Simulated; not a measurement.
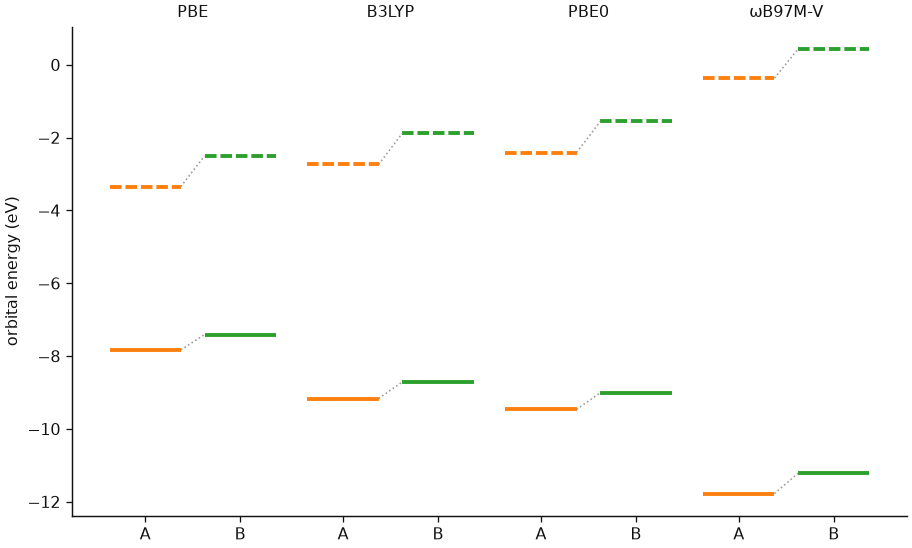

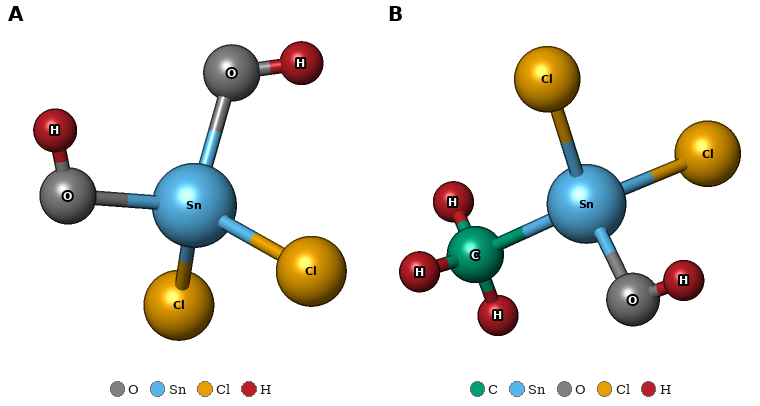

One change: A, SnH₂O₂Cl₂ (SMILES [OH][Sn]([OH])([Cl])[Cl]), becomes B, CH₄Cl₂OSn (SMILES [CH3][Sn]([OH])([Cl])[Cl]). OH on Sn is replaced by CH₃. HOMO (solid) and LUMO (dashed) computed in def2-TZVPP at PBE0-D4/def2-TZVP geometries, both minima by their frequencies, gas phase. Empty levels above zero depend strongly on the basis.

### What does the change do to HOMO and LUMO?

PBE: the HOMO rises by 0.42 eV, the LUMO rises by 0.84 eV, and the separation goes from 4.49 to 4.91 eV. B3LYP: the HOMO rises by 0.46 eV, the LUMO rises by 0.86 eV, and the separation goes from 6.43 to 6.83 eV. PBE0: the HOMO rises by 0.46 eV, the LUMO rises by 0.85 eV, and the separation goes from 7.06 to 7.45 eV. ωB97M-V: the HOMO rises by 0.56 eV, the LUMO rises by 0.80 eV, and the separation goes from 11.41 to 11.65 eV.

### Do the functionals agree on the effect?

They agree on the direction for both levels; the HOMO shift lies between 0.42 and 0.56 eV and the LUMO shift between 0.80 and 0.86 eV, while the separations themselves differ by up to 6.9 eV between functionals.

Known limits of this run: core potentials past krypton; spin-orbit coupling is left out, and with Sn it can shift these values.
